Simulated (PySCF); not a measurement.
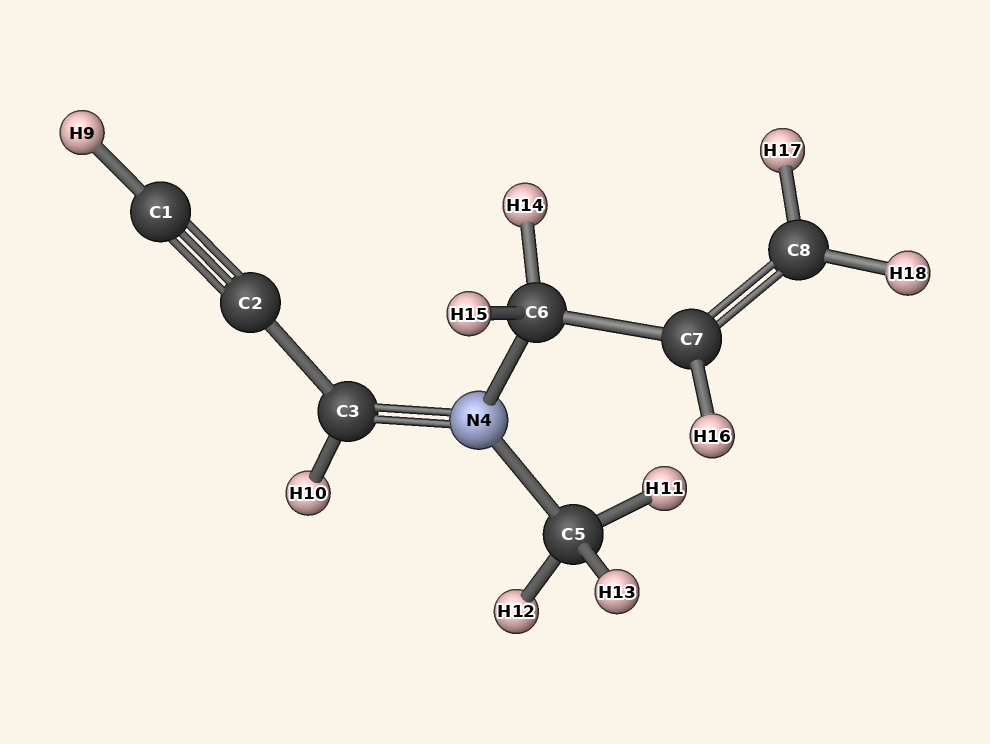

The questions are on isotropic NMR shieldings of the C atoms. Charge +1, singlet. Geometry: an image of a reaction path computed with GFN2-xTB, not a minimum. Method: GIAO PBE0/pcSseg-1 NMR shielding, non-relativistic, gas phase (PySCF 2.14.0).

List the isotropic NMR shieldings of the C atoms.

```json
{"atom": "C1", "σ (ppm)": "42.0"}
{"atom": "C2", "σ (ppm)": "109.3"}
{"atom": "C3", "σ (ppm)": "26.4"}
{"atom": "C5", "σ (ppm)": "139.8"}
{"atom": "C6", "σ (ppm)": "126.0"}
{"atom": "C7", "σ (ppm)": "57.4"}
{"atom": "C8", "σ (ppm)": "44.2"}
```

Timing: the PBE0/pcSseg-1 NMR shielding run behind this (18 atoms in its input) took 41 s on one thread of Arm Neoverse N1, with a peak memory of 0.86 GiB. The host was shared, so the time is rough.
